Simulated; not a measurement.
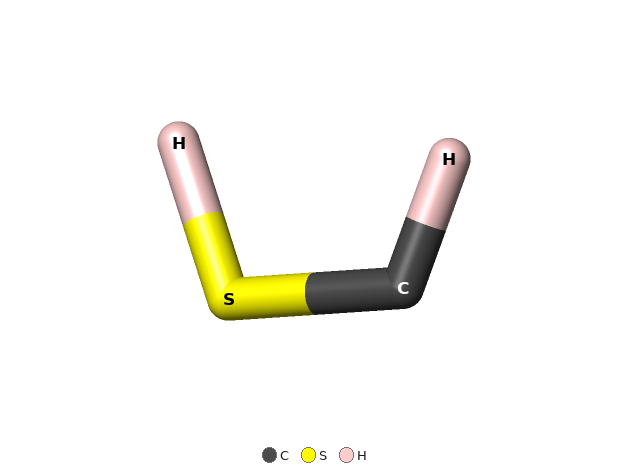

The computed structure is the end point of a PBE0-D4/def2-TZVP optimisation. No frequency run is at hand to confirm it as a minimum. Properties computed with RKS PBE0-D4/def2-TZVPP.

**What is the HOMO–LUMO gap?**

4.53 eV.

**Estimate the HOMO energy (Kohn–Sham orbital).**

−6.86 eV.

Timing: the PBE0-D4/def2-TZVPP run behind this (4 atoms in its input) took 0.5 s (wall time) on 2 threads of Arm Neoverse V2. The host was shared, so the time is rough. The program was a development build.
